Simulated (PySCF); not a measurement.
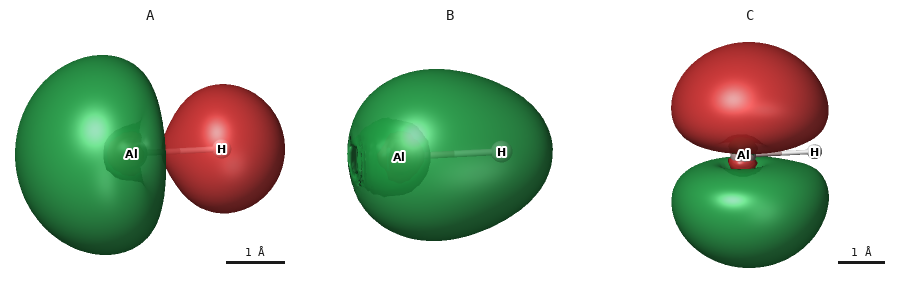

Figure 1: AlH (charge +1, doublet). Three frontier β-spin orbitals, each drawn at the value that holds 80 % of its norm (green and red are the two phases), in no order; of a degenerate pair one member is drawn.

Level of theory: PySCF, PBE0/def2-TZVPPD, non-relativistic Hamiltonian with scalar-relativistic core potentials where named, at a bond length of 1.623 Å.

### Name the orbitals and rank them from lowest to highest energy.

Orbital B: σ, occupied in this spin, −17.20 eV; shared between the atoms (Al 65 %, H 35 %).
Orbital A: σ, empty in this spin, −10.38 eV; mainly on Al (75 %).
Orbital C: π, empty in this spin, −7.91 eV; mainly on Al (100 %).
